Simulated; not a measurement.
# Single-point calculation of B₂As₂ (charge +1)

The run: single-point calculation of B₂As₂, charge +1, multiplicity 2. Method and program: UKS LC-wPBE with omega 0.15 1/bohr/def2-TZVP.

The geometry comes from this level: B3LYP-D4/def2-SVP.

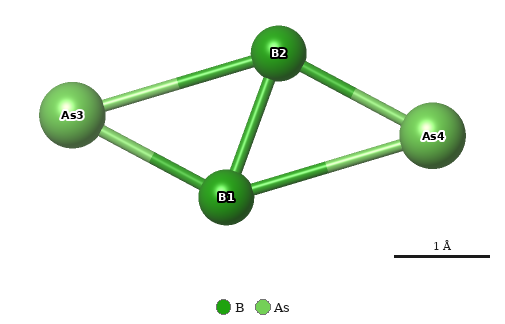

**Figure 1.** The structure as given in the input (ball-and-stick view, seen on its broad side; atoms are numbered from 1 in the order of the input). Bond lengths as drawn: As–B 1.84 to 2.27 Å and B–B 1.61 Å.

Input file:
```yaml
crystal:
  periodic: [false, false, false]
  atoms:
    - {symbol: B, position_ang: [-0.589842, 0.398172, 0.379106]}
    - {symbol: B, position_ang: [0.588910, -0.399740, -0.378868]}
    - {symbol: As, position_ang: [-1.248410, 0.523039, -1.332464]}
    - {symbol: As, position_ang: [1.249331, -0.521471, 1.332226]}
basis:
  gaussian: {orbitals: def2-TZVP, initial_orbitals: start.molden}
total_charge: 1
magnetization: {spin_polarized: true, initial_magnetization: 1}
hamiltonian: {xc: {name: LC-wPBE, parameters: {omega: 0.15}}}
scf: {omitted_lower_state_checks: [starts]}
output: {orbitals: {seedname: orbitals}}
```

Run on 2 threads of Intel Xeon @ 2.50GHz, 108 GiB of memory available, shared host.

Launch command:
```bash
dft run in.yaml --threads 2 --pin off --events-out ev --progress --plain --max-ram 4352MiB
```

The program's output:
```
Error: YAML parse error: error: line 12 column 19: hamiltonian.xc: the parameter omega has a unit: it is given as 0.15/bohr or 0.15/angstrom
  --> <input>:12:19
   |
10 | total_charge: 1
11 | magnetization: {spin_polarized: true, initial_magnetization: 1}
12 | hamiltonian: {xc: {name: LC-wPBE, parameters: {omega: 0.15}}}
   |                   ^ hamiltonian.xc: the parameter omega has a unit: it is given as 0.15/bohr or 0.15/angstrom
13 | scf: {omitted_lower_state_checks: [starts]}
14 | output: {orbitals: {seedname: orbitals}}
   |
```

What the run reported:

| quantity | value |
| --- | --- |
| outcome | refused by the program |

Diagnosis:

The program refused the input: “YAML parse error: error: line 12 column 19: hamiltonian.xc: the parameter omega has a unit: it is given as 0.15/bohr or 0.15/angstrom --> <input>:12:19 | 10 | total_charge: 1 11 | magnetization: {spin_polarized: true, initial_magnetization: 1} 12 | hamiltonian: {xc: {name: LC-wPBE, parameters: {omega: 0.15}}} | ^ …”

Time and hardware: the run behind this (4 atoms in its input) lasted 0.05 s of wall time on 2 threads of Intel Xeon Platinum 8259CL. The machine was shared, so the time is rough. The program was a development build.
